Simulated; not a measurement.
Geometry relaxation, with input and output: CH6NOSi (part 1 of 2)

CH6NOSi, multiplicity 2, computed with PBE0/def2-SVP, UKS.

Figures and captions count atoms from 1; the log counts them from 0 in places.

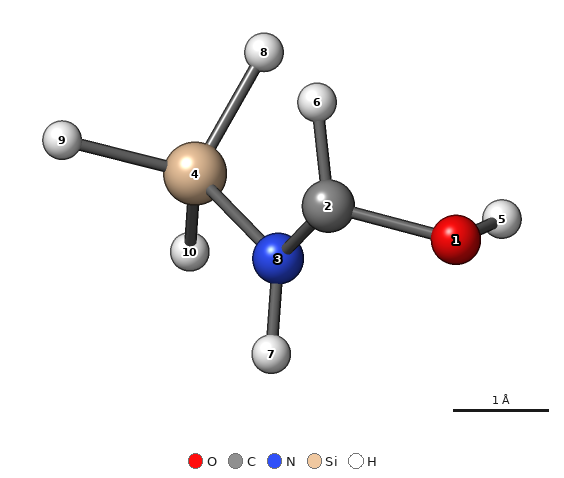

Figure 1. The starting structure (ball-and-stick view, seen at a tilt; atoms are numbered from 1 in the order of the input). Bond lengths as drawn: C–H 1.10 Å, C–N 1.43 Å, C–O 1.41 Å, H–N 1.01 Å, H–O 0.96 Å, H–Si 1.49 Å and N–Si 1.72 Å.

The input:
```yaml
crystal:
  periodic: [false, false, false]
  atoms:
    - {symbol: O, position_ang: [-1.208000, 1.808500, -0.668400]}
    - {symbol: C, position_ang: [-0.009800, 1.197800, -0.260600]}
    - {symbol: "N", position_ang: [0.021500, -0.204300, -0.552200]}
    - {symbol: Si, position_ang: [0.472500, -1.425900, 0.571200]}
    - {symbol: H, position_ang: [-1.930700, 1.291100, -0.299300]}
    - {symbol: H, position_ang: [0.150800, 1.320600, 0.820400]}
    - {symbol: H, position_ang: [0.033200, -0.410500, -1.539700]}
    - {symbol: H, position_ang: [-0.212700, -1.140500, 1.860100]}
    - {symbol: H, position_ang: [1.934400, -1.515500, 0.858100]}
    - {symbol: H, position_ang: [0.037100, -2.731600, 0.012700]}
basis:
  gaussian:
    orbitals: def2-SVP
magnetization:
  spin_polarized: true
  initial_magnetization: 1
hamiltonian:
  xc: pbe0
relax: {}
```

Run on 1 thread of Arm Neoverse V1, 24 GiB of memory available, shared host.

Run as:
```bash
dft run in.yaml --threads 1 --pin off --max-ram 3480MiB --events-out events.jsonl --progress --plain --runs-dir runs
```

Output:
```
The last accepted step is kept in runs//last_step.txt (removed where the run ends without a failure and the disk answers)
Functional definition: PBE0
  name "PBE0"
  parameter a = 0.25
  parameter kappa = 0.804
  parameter beta = 0.06672455060314922
  exchange = (1 - a)*pbe_x(kappa = kappa, mu = beta*pi^2/3) + a*exact_x
  correlation = pbe_c(beta = beta)
971 factors; integrals over basis functions are off by at most 4.6e-4 eV
mean field evaluation 1: about -12528.4361 eV, gradient 3.5e1 eV
mean field evaluation 2: about -12524.9502 eV, gradient 4.5e1 eV
mean field evaluation 4: about -12533.0984 eV, gradient 1.8e0 eV
mean field evaluation 8: about -12533.1357 eV, gradient 2.0e-1 eV
mean field evaluation 16: about -12533.1360 eV, gradient 1.0e-4 eV
mean field -12533.13599780 eV, -460.5842526545 hartree, gradient 2.9e-5 eV, S^2 0.752670; 0 other end points of the search recorded, 0 dependent functions left out
the calculation of the forces begins
reference -12533.13602332 eV, -460.5842535924 hartree; 21, 20 occupied and 69, 70 virtual orbitals, 971 factors
relax step   1: F+E_penalty+E_count = -12533.13599780 eV  Δ(F+E_penalty+E_count) = +0.000e0 eV  max|allowed force component| = 2.514e0 eV/Å  Δτ_max = 0.0000 Å  (29 SCF iters, accepted)
these checks for a lower state are left out or cut short: starts, cluster_reference, orbital_swaps, neighbouring_geometries, increment
971 factors; integrals over basis functions are off by at most 4.9e-4 eV
mean field -12533.36176756 eV, -460.5925495400 hartree, gradient 1.8e-5 eV, S^2 0.753160; 0 other end points of the search recorded, 0 dependent functions left out
[... from here on the field's lines of each further geometry are left out, up to the last ...]
relax step   2: F+E_penalty+E_count = -12533.36176756 eV  Δ(F+E_penalty+E_count) = -2.258e-1 eV  max|allowed force component| = 1.141e0 eV/Å  Δτ_max = 0.1936 Å  (30 SCF iters, accepted)
relax step   3: F+E_penalty+E_count = -12533.41281352 eV  Δ(F+E_penalty+E_count) = -5.105e-2 eV  max|allowed force component| = 7.163e-1 eV/Å  Δτ_max = 0.0736 Å  (30 SCF iters, accepted)
relax step   4: F+E_penalty+E_count = -12533.42376658 eV  Δ(F+E_penalty+E_count) = -1.095e-2 eV  max|allowed force component| = 4.614e-1 eV/Å  Δτ_max = 0.2000 Å  (31 SCF iters, accepted)
relax step   5: F+E_penalty+E_count = -12533.43989469 eV  Δ(F+E_penalty+E_count) = -1.613e-2 eV  max|allowed force component| = 1.532e-1 eV/Å  Δτ_max = 0.0677 Å  (31 SCF iters, accepted)
relax step   6: F+E_penalty+E_count = -12533.44237030 eV  Δ(F+E_penalty+E_count) = -2.476e-3 eV  max|allowed force component| = 9.251e-2 eV/Å  Δτ_max = 0.0203 Å  (29 SCF iters, accepted)
relax step   7: F+E_penalty+E_count = -12533.44596582 eV  Δ(F+E_penalty+E_count) = -3.596e-3 eV  max|allowed force component| = 7.912e-2 eV/Å  Δτ_max = 0.0804 Å  (31 SCF iters, accepted)
relax step   8: F+E_penalty+E_count = -12533.44684465 eV  Δ(F+E_penalty+E_count) = -8.788e-4 eV  max|allowed force component| = 1.480e-1 eV/Å  Δτ_max = 0.0297 Å  (32 SCF iters, accepted)
relax step   9: F+E_penalty+E_count = -12533.44900555 eV  Δ(F+E_penalty+E_count) = -2.161e-3 eV  max|allowed force component| = 8.056e-2 eV/Å  Δτ_max = 0.0893 Å  (30 SCF iters, accepted)
relax step  10: F+E_penalty+E_count = -12533.44946014 eV  Δ(F+E_penalty+E_count) = -4.546e-4 eV  max|allowed force component| = 2.410e-1 eV/Å  Δτ_max = 0.1496 Å  (30 SCF iters, accepted)
relax step  11: F+E_penalty+E_count = -12533.45139180 eV  Δ(F+E_penalty+E_count) = -1.932e-3 eV  max|allowed force component| = 8.088e-2 eV/Å  Δτ_max = 0.0452 Å  (32 SCF iters, accepted)
relax step  12: F+E_penalty+E_count = -12533.44901376 eV  Δ(F+E_penalty+E_count) = +2.378e-3 eV  max|allowed force component| = 2.926e-1 eV/Å  Δτ_max = 0.0445 Å  (31 SCF iters, rejected (line search))
relax step  13: F+E_penalty+E_count = -12533.45219905 eV  Δ(F+E_penalty+E_count) = -8.072e-4 eV  max|allowed force component| = 1.732e-2 eV/Å  Δτ_max = 0.0216 Å  (31 SCF iters, accepted)
relax step  14: F+E_penalty+E_count = -12533.45278227 eV  Δ(F+E_penalty+E_count) = -5.832e-4 eV  max|allowed force component| = 4.597e-2 eV/Å  Δτ_max = 0.0291 Å  (31 SCF iters, accepted)
relax step  15: F+E_penalty+E_count = -12533.44997475 eV  Δ(F+E_penalty+E_count) = +2.808e-3 eV  max|allowed force component| = 5.896e-1 eV/Å  Δτ_max = 0.1464 Å  (31 SCF iters, rejected (line search))
relax step  16: F+E_penalty+E_count = -12533.45500156 eV  Δ(F+E_penalty+E_count) = -2.219e-3 eV  max|allowed force component| = 1.679e-2 eV/Å  Δτ_max = 0.0732 Å  (31 SCF iters, accepted)
relax step  17: F+E_penalty+E_count = -12533.45547378 eV  Δ(F+E_penalty+E_count) = -4.722e-4 eV  max|allowed force component| = 2.157e-1 eV/Å  Δτ_max = 0.0718 Å  (31 SCF iters, accepted)
relax step  18: F+E_penalty+E_count = -12533.45563658 eV  Δ(F+E_penalty+E_count) = -1.628e-4 eV  max|allowed force component| = 1.242e-1 eV/Å  Δτ_max = 0.0621 Å  (30 SCF iters, accepted)
relax step  19: F+E_penalty+E_count = -12533.45724384 eV  Δ(F+E_penalty+E_count) = -1.607e-3 eV  max|allowed force component| = 7.745e-2 eV/Å  Δτ_max = 0.0729 Å  (31 SCF iters, accepted)
relax step  20: F+E_penalty+E_count = -12533.45801722 eV  Δ(F+E_penalty+E_count) = -7.734e-4 eV  max|allowed force component| = 5.085e-2 eV/Å  Δτ_max = 0.0147 Å  (26 SCF iters, accepted)
relax step  21: F+E_penalty+E_count = -12533.45824600 eV  Δ(F+E_penalty+E_count) = -2.288e-4 eV  max|allowed force component| = 4.656e-2 eV/Å  Δτ_max = 0.0174 Å  (26 SCF iters, accepted)
relax step  22: F+E_penalty+E_count = -12533.45815067 eV  Δ(F+E_penalty+E_count) = +9.533e-5 eV  max|allowed force component| = 1.250e-1 eV/Å  Δτ_max = 0.0225 Å  (32 SCF iters, rejected (line search))
relax step  23: F+E_penalty+E_count = -12533.45848695 eV  Δ(F+E_penalty+E_count) = -2.409e-4 eV  max|allowed force component| = 1.185e-2 eV/Å  Δτ_max = 0.0108 Å  (27 SCF iters, accepted)
relax step  24: F+E_penalty+E_count = -12533.45853257 eV  Δ(F+E_penalty+E_count) = -4.562e-5 eV  max|allowed force component| = 2.210e-2 eV/Å  Δτ_max = 0.0135 Å  (26 SCF iters, accepted)
relax step  25: F+E_penalty+E_count = -12533.45864353 eV  Δ(F+E_penalty+E_count) = -1.110e-4 eV  max|allowed force component| = 1.614e-2 eV/Å  Δτ_max = 0.0167 Å  (26 SCF iters, accepted)
relax step  26: F+E_penalty+E_count = -12533.45868858 eV  Δ(F+E_penalty+E_count) = -4.505e-5 eV  max|allowed force component| = 1.176e-2 eV/Å  Δτ_max = 0.0131 Å  (25 SCF iters, accepted)
relax step  27: F+E_penalty+E_count = -12533.45871778 eV  Δ(F+E_penalty+E_count) = -2.920e-5 eV  max|allowed force component| = 1.398e-2 eV/Å  Δτ_max = 0.0190 Å  (26 SCF iters, accepted)
the calculation of the forces begins
reference -12533.45875952 eV, -460.5961139288 hartree; 21, 20 occupied and 69, 70 virtual orbitals, 971 factors
relax step  28: F+E_penalty+E_count = -12533.45873336 eV  Δ(F+E_penalty+E_count) = -1.558e-5 eV  max|allowed force component| = 5.747e-3 eV/Å  Δτ_max = 0.0029 Å  (21 SCF iters, accepted)
```

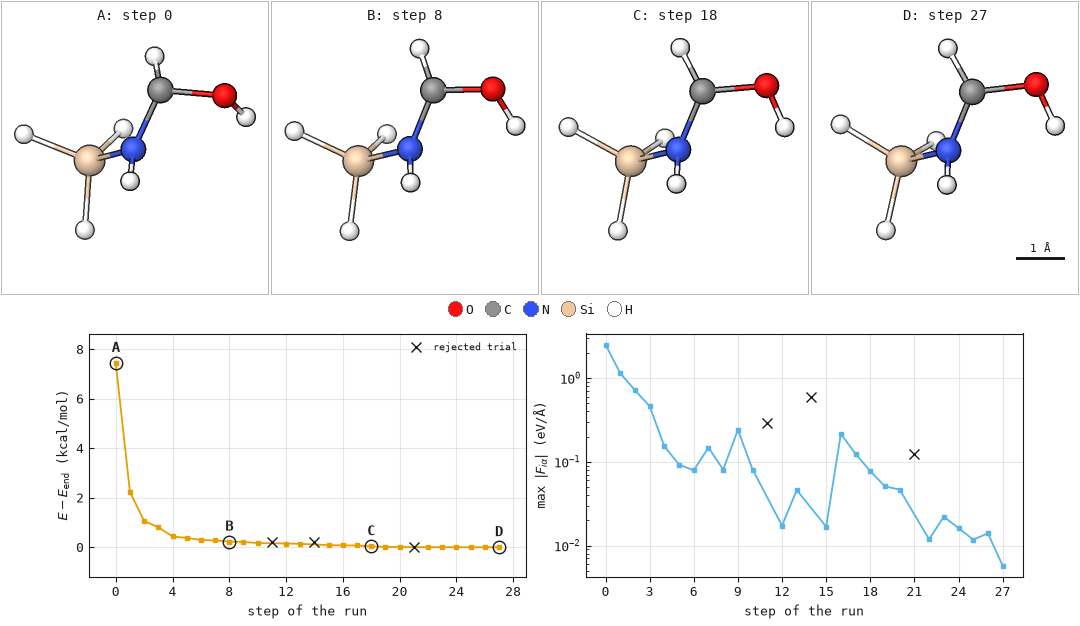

Figure 2. Frames of the relaxation (ball-and-stick view, seen at a tilt) above the curves, on which the letters mark them (the first geometry is step 0 here and step 1 in the log).

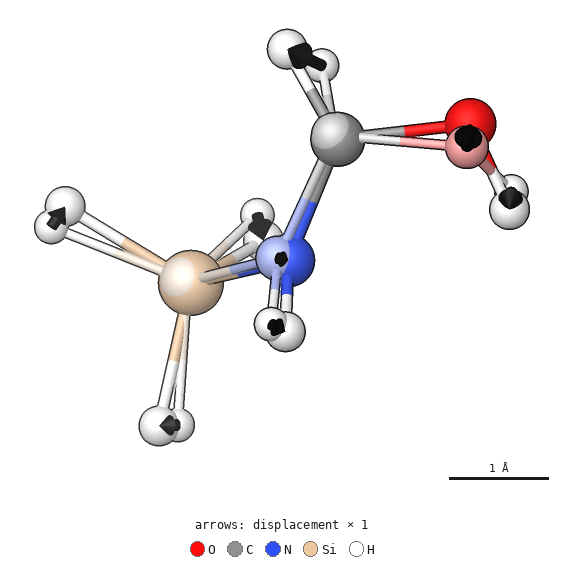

Figure 3. Start (faint) and end (solid) with the displacements as black arrows, at true length (ball-and-stick view, seen at a tilt). The two geometries are laid on each other by the best rigid fit. After 27 geometry steps the energy has fallen by 7.44 kcal/mol. The largest force component goes from 2.5 to 0.0057 eV/Å. The line search rejected the trial steps at points 11, 14, 21 (counted from 0) and went back. H6 moves most after the best rigid fit: 0.61 Å. By element the largest moves are H 0.61 Å, O 0.41 Å, N 0.13 Å, C 0.08 Å, Si 0.07 Å. Among the contacts that change: O1–C2 1.405 → 1.362 Å, C2–N3 1.432 → 1.396 Å, N3–Si4 1.720 → 1.748 Å, N3–H7 1.009 → 1.018 Å. Among the angles that change: N3–C2–H6 107.8° → 119.2°, O1–C2–N3 112.6° → 118.5°, N3–Si4–H8 108.0° → 110.4°. (Atoms are counted from 1 in the order of the input.)

```
971 factors; integrals over basis functions are off by at most 4.7e-4 eV
mean field -12533.45873336 eV, -460.5961129676 hartree, gradient 8.1e-5 eV, S^2 0.753485; 1 other end points of the search recorded, 0 dependent functions left out
the calculation of the forces begins
reference -12533.45875952 eV, -460.5961139288 hartree; 21, 20 occupied and 69, 70 virtual orbitals, 971 factors
Total energy: -12533.45875952 eV, -460.5961139288 hartree
Atom 0 at    -1.243934     1.846761    -0.256467 Å, force    -0.000088    -0.002482    -0.000445 eV/Å
Atom 1 at    -0.071861     1.153703    -0.234281 Å, force    -0.004965    -0.000234    -0.001915 eV/Å
Atom 2 at    -0.101265    -0.214415    -0.507912 Å, force     0.000459     0.005747     0.000273 eV/Å
Atom 3 at     0.425827    -1.450260     0.610025 Å, force    -0.000031    -0.002865     0.003832 eV/Å
Atom 4 at    -1.920785     1.255082    -0.609142 Å, force     0.002973     0.001003     0.000557 eV/Å
Atom 5 at     0.631971     1.534041     0.514372 Å, force     0.001049    -0.001766    -0.000200 eV/Å
Atom 6 at    -0.151630    -0.465232    -1.493513 Å, force     0.000812    -0.000788    -0.000072 eV/Å
Atom 7 at    -0.383973    -1.396564     1.864125 Å, force     0.001691     0.000221    -0.000112 eV/Å
Atom 8 at     1.866815    -1.312949     0.997040 Å, force    -0.003074    -0.000699    -0.001369 eV/Å
Atom 9 at     0.237138    -2.760468    -0.081948 Å, force     0.001174     0.001864    -0.000548 eV/Å
Dipole moment:    -0.094162    -0.300686    -0.197175 e Å
```

Trajectory as extended XYZ (Å, eV, eV/Å), 21 of the 28 frames kept, from step=1 to step=28:
```
10
Properties=species:S:1:pos:R:3:forces:R:3 step=1 energy=-12533.13600
O    -1.2080    1.8085   -0.6684    1.5966   0.1397  -0.1556
C    -0.0098    1.1978   -0.2606   -2.5142  -1.5607   0.2836
N     0.0215   -0.2043   -0.5522    0.3306   1.7718  -0.2768
Si    0.4725   -1.4259    0.5712    0.3315  -0.4354   0.4220
H    -1.9307    1.2911   -0.2993   -0.1469  -0.2168  -0.0231
H     0.1508    1.3206    0.8204    0.6321   0.5346   0.0839
H     0.0332   -0.4105   -1.5397   -0.2065  -0.1206  -0.3903
H    -0.2127   -1.1405    1.8601   -0.0804   0.0082   0.1015
H     1.9344   -1.5155    0.8581    0.1192  -0.0114   0.0145
H     0.0371   -2.7316    0.0127   -0.0621  -0.1094  -0.0597
10
Properties=species:S:1:pos:R:3:forces:R:3 step=2 energy=-12533.36177
O    -1.1683    1.8660   -0.7142    0.7326  -1.0646   0.6433
C    -0.0902    1.1549   -0.1786   -0.7862  -0.0481  -0.1189
N     0.0077   -0.2163   -0.5110   -0.2013   1.1409  -0.1406
Si    0.5181   -1.4652    0.5785   -0.0329  -0.2107   0.2804
H    -1.9771    1.3731   -0.4684    0.2850   0.2506  -0.2288
H     0.1844    1.4057    0.8745   -0.0649  -0.1042  -0.5338
H    -0.0759   -0.4110   -1.5089   -0.0204   0.0721   0.1477
H    -0.1682   -1.2065    1.8790    0.0366  -0.0326   0.0547
H     1.9890   -1.5447    0.8461    0.0152   0.0306  -0.0554
H     0.0688   -2.7662    0.0052    0.0362  -0.0339  -0.0485
10
Properties=species:S:1:pos:R:3:forces:R:3 step=4 energy=-12533.42377
O    -1.1067    1.8809   -0.7059   -0.0817   0.1582   0.0315
C    -0.1230    1.1513   -0.1123   -0.2817  -0.0697  -0.2601
N    -0.0807   -0.2035   -0.4195    0.0150  -0.1838  -0.0124
Si    0.5218   -1.4917    0.5957   -0.0484   0.1127   0.1193
H    -1.9676    1.4192   -0.7346    0.4614  -0.0858   0.1694
H     0.2019    1.4392    0.8954   -0.0825   0.0607   0.0501
H    -0.1758   -0.3970   -1.4131   -0.0066   0.0280  -0.0678
H    -0.0869   -1.3115    1.9464    0.0135  -0.0441   0.0424
H     2.0101   -1.5135    0.7684   -0.0011  -0.0050  -0.0327
H     0.0952   -2.7837   -0.0181    0.0122   0.0288  -0.0396
10
Properties=species:S:1:pos:R:3:forces:R:3 step=5 energy=-12533.43989
O    -1.1009    1.8792   -0.7154   -0.0072   0.1532  -0.0355
C    -0.1180    1.1495   -0.1315    0.0497  -0.0368  -0.0129
N    -0.0742   -0.2071   -0.4380   -0.0560  -0.0025   0.0724
Si    0.5121   -1.4795    0.6061    0.0143  -0.0107  -0.0669
H    -1.9422    1.3990   -0.6752   -0.0044  -0.0896   0.0082
H     0.1835    1.4340    0.8867    0.0015  -0.0129   0.0069
H    -0.1676   -0.4018   -1.4325    0.0031  -0.0096   0.0017
H    -0.1019   -1.3114    1.9573    0.0076   0.0003  -0.0132
H     2.0013   -1.5057    0.7698   -0.0064   0.0155   0.0265
H     0.0963   -2.7666   -0.0250   -0.0020  -0.0068   0.0127
```

The run behind this (10 atoms in its input) needed 2.7 min on one thread of Arm Neoverse V1. The machine was shared, and the program was a development build.
